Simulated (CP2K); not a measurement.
# C 1s spectrum of sulfolane

The C K edge of one free molecule of sulfolane (C₄H₈O₂S), computed by linear-response time-dependent DFT in CP2K (PBE with 45 % exact exchange, aug-cc-pVDZ basis) at a relaxed geometry; the core level is corrected by the GW2X method. Each line is drawn as a Gaussian of 0.6 eV full width. Dashed lines mark the ionisation thresholds.

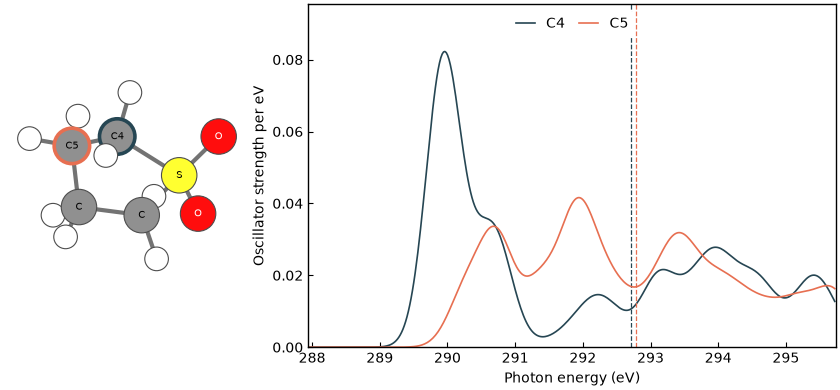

The first maxima lie at 290.0 eV for C4 (bonded to C, S and two H) and 290.7 eV for C5 (bonded to two C and two H). Their ionisation energies agree to within 0.1 eV. C4 and C5 stand for several atoms each with the same bonds; the curves are for one atom. C 1s lines computed in this way lie anywhere from about right to 2.5 eV too high, depending on the molecule; vibrations are left out. Above the threshold the continuum is cut into single lines by the finite basis, so their positions mean little.

Cost of the run (CP2K, core-level spectrum, PBEh(45%), all-electron, C4H8O2S, 15 atoms, basis aug-cc-pVDZ): 34 s of wall time on 4 threads of Arm Neoverse V1, shared host.
